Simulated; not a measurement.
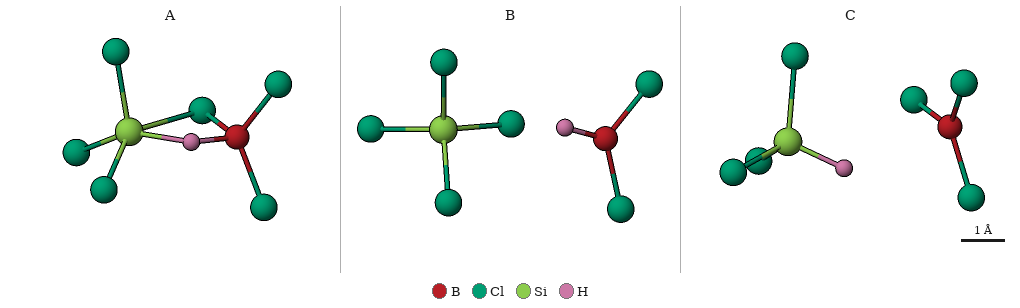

Three geometries of BSiHCl₆: a saddle point and the two minima that it joins, in shuffled order. Style: ball-and-stick. Shown at a tilt. Sticks join atoms that are closer than about 1.2 times the sum of their covalent radii (a little more with hydrogen).

Stationary points at PBE0-D4/def2-TZVP, single-point energies with CCSD(T)/CBS, CAM-B3LYP-D4, CCSD(T) (def2-TZVPP where no basis is named). The energies are electronic, without zero-point or thermal terms, and both ends are the minima reached downhill from the saddle, with any fragments still in contact. CCSD(T)/CBS stands for a frozen-core estimate: MP2 correlation extrapolated from def2-TZVPP and def2-QZVPP, CCSD(T) minus MP2 from the smaller set.

**Which frame is the transition state, what reaction does it lead through, and what barrier is to be expected?**

Frame A is the saddle point. Counted by bonded pieces, C holds BCl₃ + SiHCl₃ and B holds BHCl₂ + SiCl₄. From C over the saddle to B, bonds form: B–H (2.95 → 1.32 → 1.19 Å), Cl–Si (3.96 → 2.42 → 2.02 Å). Bonds break: B–Cl (1.74 → 1.90 → 3.46 Å), H–Si (1.47 → 1.64 → 3.51 Å). The saddle has one imaginary mode, 132i cm⁻¹. With CCSD(T)/CBS the barrier is 123.1 kJ/mol from C and 140.9 kJ/mol from B, and B lies 17.9 kJ/mol below C.

```csv
level,barrier from C (kJ/mol),barrier from B (kJ/mol),B less C (kJ/mol)
CCSD(T)/CBS,123.1,140.9,−17.9
CAM-B3LYP-D4,136.4,152.4,−16.0
CCSD(T),129.3,143.6,−14.3
```

Against CCSD(T)/CBS, CCSD(T) comes closest on the barrier from C (+6.2 kJ/mol) and CAM-B3LYP-D4 misses most (+13.3 kJ/mol).

Limits of the set-up: the start holds two separate molecules, 2.9 Å apart at their closest, whose relative position is a soft coordinate.

Wall-clock times with 9 atoms in the input, where recorded: CAM-B3LYP-D4/def2-TZVPP (3 runs), 1.9 to 2.2 s each; CCSD(T)/def2-TZVPP (3 runs), 7 to 11 s each; PBE0-D4/def2-TZVP vibrational analysis (3 runs), 46 to 66 s each. They ran on one NVIDIA H100 GPU, with 4 threads of AMD EPYC 7R13. Launch command: `dft run in.yaml --threads 4 --pin off --events-out ev --progress --plain --max-ram 63488MiB --backend cuda --devices 0, --max-vram 37GiB`. This isn't a like-for-like benchmark. The hosts and some GPUs were shared, and the program was a development build.
